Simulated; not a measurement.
# AlSiH$_{7}$O: nudged elastic band

The run: nudged elastic band of AlSiH$_{7}$O. Method and program: RKS PBE-D4/def2-SVP.

One setting was made poor on purpose. It belongs to a series of runs on one base structure; here: band between the two ends. Figures and captions count atoms from 1; the log counts them from 0 in places.

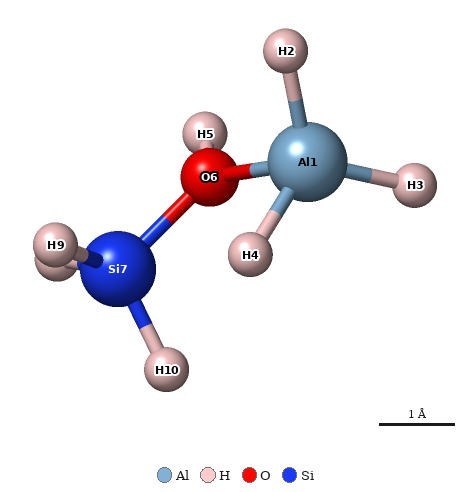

Figure 1. The structure as given in the input (ball-and-stick view, seen at a tilt; atoms are numbered from 1 in the order of the input). Sticks mark near contacts.

### The input
```yaml
crystal:
  periodic: [false, false, false]
  atoms:
    - { symbol: Al, position_ang: [-1.694858, 0.20179, 0.000911] }
    - { symbol: H, position_ang: [-2.390447, -0.540054, 1.248428] }
    - { symbol: H, position_ang: [-2.391151, 0.108143, -1.446149] }
    - { symbol: H, position_ang: [-0.820229, 1.539586, 0.325033] }
    - { symbol: H, position_ang: [0.13601, -1.732539, -0.377623] }
    - { symbol: O, position_ang: [0.03527, -0.775657, -0.219325] }
    - { symbol: Si, position_ang: [1.482024, 0.159532, 0.071375] }
    - { symbol: H, position_ang: [2.569992, -0.859221, -0.137482] }
    - { symbol: H, position_ang: [1.494331, 0.651808, 1.480344] }
    - { symbol: H, position_ang: [1.579057, 1.246613, -0.945412] }
basis:
  gaussian: { orbitals: def2-SVP }
hamiltonian:
  xc: pbe
  dispersion: d4
neb:
  order_check: false
  images: 1
  f_tol: 0.05
  max_iterations: 60
  climbing: true
  final_atoms:
    - { symbol: Al, position_ang: [-1.51037844, 0.52521547, -0.20823704] }
    - { symbol: H, position_ang: [-1.98316607, -1.66570881, 0.57615783] }
    - { symbol: H, position_ang: [-2.22622242, 0.16387017, -1.58553327] }
    - { symbol: H, position_ang: [-2.27440112, 1.11186765, 1.06119114] }
    - { symbol: H, position_ang: [-1.21009496, -1.64746457, 0.57049418] }
    - { symbol: O, position_ang: [0.2069985, 0.44808335, -0.14863091] }
    - { symbol: Si, position_ang: [1.85753186, 0.3051277, -0.0827459] }
    - { symbol: H, position_ang: [2.24202785, -1.15183347, -0.01815878] }
    - { symbol: H, position_ang: [2.40534938, 0.99463869, 1.13966715] }
    - { symbol: H, position_ang: [2.4923544, 0.91620481, -1.30410442] }
  initial_path:
    images:
      - { positions_ang: [[-1.694858, 0.20179, 0.000911], [-2.390447, -0.540054, 1.248428], [-2.391151, 0.108143, -1.446149], [-0.820229, 1.539586, 0.325033], [0.13601, -1.732539, -0.377623], [0.03527, -0.775657, -0.219325], [1.482024, 0.159532, 0.071375], [2.569992, -0.859221, -0.137482], [1.494331, 0.651808, 1.480344], [1.579057, 1.246613, -0.945412]] }
      - { positions_ang: [[-1.92643581, 0.35995503, -0.18984061], [-1.39221753, -1.39806271, 0.60647448], [-2.44611024, 0.29183128, -1.63684906], [-2.51292732, 1.38196772, 0.80191212], [-0.57744001, -0.89330041, 0.3844258], [0.21758839, 0.03712836, -0.00038052], [1.83628628, 0.06127302, 0.00418535], [2.25970989, -1.34223629, 0.04124504], [2.26519827, 0.77393554, 1.20940553], [2.27634707, 0.72750946, -1.22047814]] }
      - { positions_ang: [[-1.51037844, 0.52521547, -0.20823704], [-1.98316607, -1.66570881, 0.57615783], [-2.22622242, 0.16387017, -1.58553327], [-2.27440112, 1.11186765, 1.06119114], [-1.21009496, -1.64746457, 0.57049418], [0.2069985, 0.44808335, -0.14863091], [1.85753186, 0.3051277, -0.0827459], [2.24202785, -1.15183347, -0.01815878], [2.40534938, 0.99463869, 1.13966715], [2.4923544, 0.91620481, -1.30410442]] }
```

Launched with:
```bash
dft run input.yaml --threads 2 --pin off --max-ram 3072MiB --backend cpu --events-out ev --progress --plain --runs-dir out
```

### Log
```
Engine: dft, x86_64-unknown-linux-gnu
Functional definition: PBE
  parameter kappa = 0.804
  parameter beta = 0.06672455060314922
  exchange = pbe_x(kappa = kappa, mu = beta*pi^2/3)
  correlation = pbe_c(beta = beta)
938 factors; their error is unknown
mean field evaluation 1: about -16614.8890 eV, gradient 4.7e1 eV
mean field evaluation 2: about -16603.3606 eV, gradient 9.3e1 eV
mean field evaluation 4: about -16619.3659 eV, gradient 1.4e0 eV
mean field evaluation 8: about -16619.3195 eV, gradient 1.9e-2 eV
mean field -16619.31954105 eV, -610.7487281541 hartree, gradient 4.2e-5 eV, S^2 0.000000; 0 other end points of the search recorded, 0 dependent functions left out
the calculation of the forces begins
reference -16619.31958353 eV, -610.7487297151 hartree; 21, 21 occupied and 64, 64 virtual orbitals, 938 factors
938 factors; their error is unknown
mean field evaluation 16: about -16562.2202 eV, gradient 1.6e2 eV
mean field -16619.82755116 eV, -610.7673971813 hartree, gradient 2.4e-5 eV, S^2 0.000000; 0 other end points of the search recorded, 0 dependent functions left out
[... from here on the field's lines of each further geometry are left out, up to the last ...]
NEB iter   1: max|band force component| = 4.504e0 eV/Å  barrier→ = 1.0568 eV  barrier← = 1.5525 eV  Δτ_max = 0.1923 Å  (68 SCF iters)
NEB iter   2: max|band force component| = 3.816e0 eV/Å  barrier→ = 0.7970 eV  barrier← = 1.2927 eV  Δτ_max = 0.1966 Å  (26 SCF iters)
NEB iter   3: max|band force component| = 2.243e0 eV/Å  barrier→ = 0.7599 eV  barrier← = 1.2556 eV  Δτ_max = 0.1969 Å  (32 SCF iters)
NEB iter   4: max|band force component| = 1.655e0 eV/Å  barrier→ = 0.6499 eV  barrier← = 1.1456 eV  Δτ_max = 0.1917 Å  (30 SCF iters)
NEB iter   5: max|band force component| = 1.279e0 eV/Å  barrier→ = 0.2643 eV  barrier← = 0.7600 eV  Δτ_max = 0.1192 Å  (25 SCF iters)
NEB iter   6: max|band force component| = 1.873e0 eV/Å  barrier→ = 0.2276 eV  barrier← = 0.7233 eV  Δτ_max = 0.0589 Å  (25 SCF iters)
NEB iter   7: max|band force component| = 2.837e-1 eV/Å  barrier→ = 0.1590 eV  barrier← = 0.6547 eV  CI = image 1  Δτ_max = 0.1211 Å  (26 SCF iters)
NEB iter   8: max|band force component| = 3.210e-1 eV/Å  barrier→ = 0.1750 eV  barrier← = 0.6707 eV  CI = image 1  Δτ_max = 0.1534 Å  (25 SCF iters)
NEB iter   9: max|band force component| = 2.201e-1 eV/Å  barrier→ = 0.2093 eV  barrier← = 0.7050 eV  CI = image 1  Δτ_max = 0.1570 Å  (26 SCF iters)
NEB iter  10: max|band force component| = 7.981e-1 eV/Å  barrier→ = 0.2481 eV  barrier← = 0.7438 eV  CI = image 1  Δτ_max = 0.0804 Å  (25 SCF iters)
NEB iter  11: max|band force component| = 6.407e-1 eV/Å  barrier→ = 0.2185 eV  barrier← = 0.7142 eV  CI = image 1  Δτ_max = 0.1572 Å  (25 SCF iters)
NEB iter  12: max|band force component| = 6.433e-1 eV/Å  barrier→ = 0.2432 eV  barrier← = 0.7389 eV  CI = image 1  Δτ_max = 0.1969 Å  (26 SCF iters)
NEB iter  13: max|band force component| = 8.141e-1 eV/Å  barrier→ = 0.2868 eV  barrier← = 0.7825 eV  CI = image 1  Δτ_max = 0.2000 Å  (25 SCF iters)
NEB iter  14: max|band force component| = 5.080e-1 eV/Å  barrier→ = 0.3928 eV  barrier← = 0.8885 eV  CI = image 1  Δτ_max = 0.2000 Å  (26 SCF iters)
NEB iter  15: max|band force component| = 1.037e0 eV/Å  barrier→ = 0.5301 eV  barrier← = 1.0258 eV  CI = image 1  Δτ_max = 0.0979 Å  (32 SCF iters)
NEB iter  16: max|band force component| = 7.191e-1 eV/Å  barrier→ = 0.4240 eV  barrier← = 0.9197 eV  CI = image 1  Δτ_max = 0.1001 Å  (26 SCF iters)
NEB iter  17: max|band force component| = 5.063e-1 eV/Å  barrier→ = 0.4021 eV  barrier← = 0.8979 eV  CI = image 1  Δτ_max = 0.0342 Å  (26 SCF iters)
NEB iter  18: max|band force component| = 4.374e-1 eV/Å  barrier→ = 0.3849 eV  barrier← = 0.8806 eV  CI = image 1  Δτ_max = 0.0923 Å  (26 SCF iters)
NEB iter  19: max|band force component| = 1.460e-1 eV/Å  barrier→ = 0.3831 eV  barrier← = 0.8789 eV  CI = image 1  Δτ_max = 0.0134 Å  (26 SCF iters)
NEB iter  20: max|band force component| = 7.909e-2 eV/Å  barrier→ = 0.3813 eV  barrier← = 0.8770 eV  CI = image 1  Δτ_max = 0.0044 Å  (27 SCF iters)
the calculation of the forces begins
reference -16618.94697685 eV, -610.7350366723 hartree; 21, 21 occupied and 64, 64 virtual orbitals, 938 factors
938 factors; their error is unknown
mean field evaluation 192: about -16589.9195 eV, gradient 1.2e2 eV
mean field -16618.94693250 eV, -610.7350350426 hartree, gradient 1.6e-5 eV, S^2 0.000000; 1 other end points of the search recorded, 0 dependent functions left out
the calculation of the forces begins
reference -16618.94697685 eV, -610.7350366723 hartree; 21, 21 occupied and 64, 64 virtual orbitals, 938 factors
NEB iter  21: max|band force component| = 4.078e-2 eV/Å  barrier→ = 0.3808 eV  barrier← = 0.8765 eV  CI = image 1  Δτ_max = 0.0000 Å  (45 SCF iters)
```

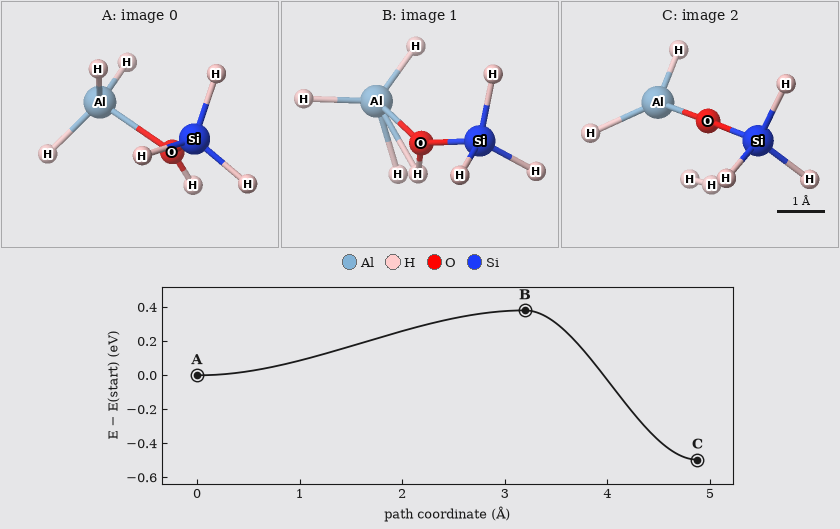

Figure 2. Images of the last band (counted from 0; ball-and-stick, seen at a tilt) above the energy along the path; the line is a cubic interpolation that uses the forces. The highest image is number 1, 0.381 eV above the start and 0.877 eV above the end (the climbing image); the end lies 0.496 eV below the start. The path is 4.88 Å long. The band converged in 21 iterations.

```
Total energy: -16619.11633602 eV, -610.7412605071 hartree
Atom 0 at    -1.735709     0.308763    -0.180386 Å, force     0.040803     0.014240     0.040653 eV/Å
Atom 1 at    -1.666141    -1.260469     0.609739 Å, force    -0.001429    -0.026143     0.001351 eV/Å
Atom 2 at    -1.902303     0.167902    -1.762099 Å, force    -0.004754    -0.003980    -0.004286 eV/Å
Atom 3 at    -2.500636     1.372934     0.727243 Å, force    -0.015982     0.008726    -0.014291 eV/Å
Atom 4 at    -0.610126    -0.884719     0.659625 Å, force    -0.017958     0.035012    -0.001818 eV/Å
Atom 5 at     0.079685     0.050852     0.384159 Å, force     0.034260    -0.035536    -0.038781 eV/Å
Atom 6 at     1.731762     0.060821    -0.021800 Å, force    -0.033403     0.000179     0.037226 eV/Å
Atom 7 at     2.155683    -1.343149    -0.348118 Å, force     0.005789     0.004285    -0.006039 eV/Å
Atom 8 at     2.526591     0.572393     1.144662 Å, force    -0.004931    -0.002893    -0.012906 eV/Å
Atom 9 at     1.921193     0.954673    -1.212926 Å, force    -0.002394     0.006110    -0.001108 eV/Å
Dipole moment:     0.398328    -0.087781     0.011603 e Å
this run last wrote the band of iteration 21 to [file]
```

### The last band as extended XYZ (Å, eV, eV/Å)
```
10
Properties=species:S:1:pos:R:3:forces:R:3 image=0 energy=-16619.49713
Al   -1.6949    0.2018    0.0009    0.0167  -0.0034  -0.0003
H    -2.3904   -0.5401    1.2484   -0.0026  -0.0012   0.0004
H    -2.3912    0.1081   -1.4461    0.0004  -0.0020  -0.0005
H    -0.8202    1.5396    0.3250   -0.0010  -0.0042  -0.0007
H     0.1360   -1.7325   -0.3776   -0.0011   0.0037  -0.0023
O     0.0353   -0.7757   -0.2193    0.0004   0.0133   0.0064
Si    1.4820    0.1595    0.0714   -0.0222  -0.0055  -0.0023
H     2.5700   -0.8592   -0.1375    0.0013  -0.0006   0.0001
H     1.4943    0.6518    1.4803    0.0041   0.0000   0.0005
H     1.5791    1.2466   -0.9454    0.0041  -0.0002  -0.0013
10
Properties=species:S:1:pos:R:3:forces:R:3 image=1 energy=-16619.11629
Al   -1.7357    0.3088   -0.1804    0.0408   0.0142   0.0407
H    -1.6661   -1.2605    0.6097   -0.0014  -0.0261   0.0014
H    -1.9023    0.1679   -1.7621   -0.0048  -0.0040  -0.0043
H    -2.5006    1.3729    0.7272   -0.0160   0.0087  -0.0143
H    -0.6101   -0.8847    0.6596   -0.0180   0.0350  -0.0018
O     0.0797    0.0509    0.3842    0.0343  -0.0355  -0.0388
Si    1.7318    0.0608   -0.0218   -0.0334   0.0002   0.0372
H     2.1557   -1.3431   -0.3481    0.0058   0.0043  -0.0060
H     2.5266    0.5724    1.1447   -0.0049  -0.0029  -0.0129
H     1.9212    0.9547   -1.2129   -0.0024   0.0061  -0.0011
10
Properties=species:S:1:pos:R:3:forces:R:3 image=2 energy=-16619.99284
Al   -1.5104    0.5252   -0.2082    0.0017   0.0045  -0.0010
H    -1.9832   -1.6657    0.5762    0.0093  -0.0098   0.0026
H    -2.2262    0.1639   -1.5855   -0.0036   0.0043  -0.0017
H    -2.2744    1.1119    1.0612   -0.0036   0.0037   0.0012
H    -1.2101   -1.6475    0.5705   -0.0129   0.0052  -0.0030
O     0.2070    0.4481   -0.1486    0.0037  -0.0141   0.0018
Si    1.8575    0.3051   -0.0827   -0.0066   0.0000   0.0016
H     2.2420   -1.1518   -0.0182    0.0064   0.0017   0.0010
H     2.4053    0.9946    1.1397    0.0037   0.0037  -0.0029
H     2.4924    0.9162   -1.3041    0.0020   0.0007   0.0005
```

### Key numbers

```json
{"quantity": "outcome", "value": "converged"}
{"quantity": "highest image above the start", "value": "0.381 eV"}
{"quantity": "highest image above the end", "value": "0.876 eV"}
{"quantity": "hardware", "value": "2 threads of Intel Xeon (Sapphire Rapids), 16 GiB of memory available, shared host"}
{"quantity": "wall time", "value": "19 s (CPU time 35 s)"}
{"quantity": "peak memory", "value": "0.14 GiB"}
```

A deliberately poor setting: few images. Whether the highest image is a saddle point, and of what order, was not checked.
